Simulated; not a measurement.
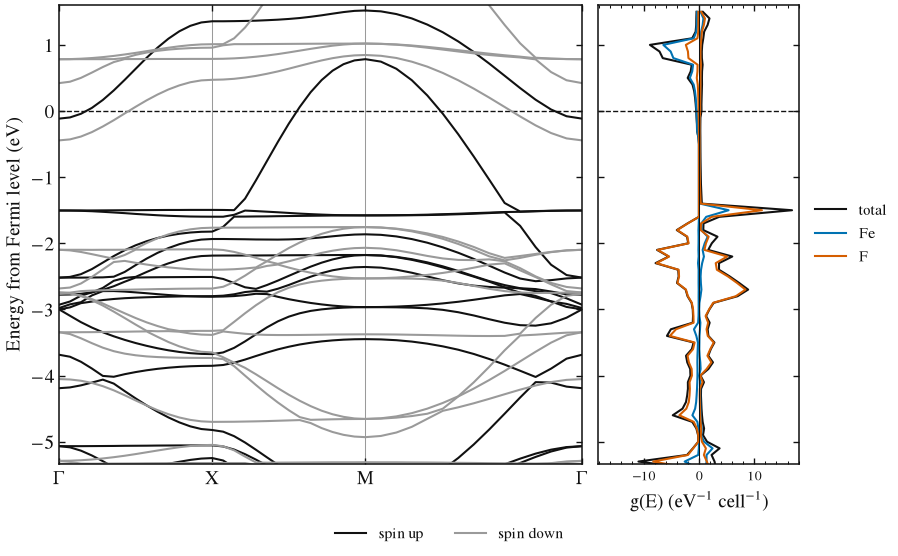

Band structure and density of states of FeF₄ (sheet), 5 atoms in the cell. Method: DFT PBE, scalar-relativistic, plane waves, PAW, spin-polarised, 10×10×1 k mesh, 420 eV cutoff. Energies are counted from the Fermi level. The partial curves are projected on Löwdin-orthogonalised atomic shells. Spin-down states are drawn negative.

A metal: 2 spin-up and 1 spin-down bands cross the Fermi level along this path. Bands cross the Fermi level on every line of the path. At X the nearest levels lie 1.50 eV below and 0.47 eV above the Fermi level. The density of states at the Fermi level is about 0.9 per eV and cell (mean within 0.25 eV), or 0.18 per atom.

The structure is an invented one, so it need not be a known or stable phase.

Timing: the run behind this (5 atoms in its input, 3 SCF iterations) took 41 s of wall time on 4 threads of Arm Neoverse V1, with a peak memory of 1.1 GiB. The host was shared, so the time is rough. The program was a development build.
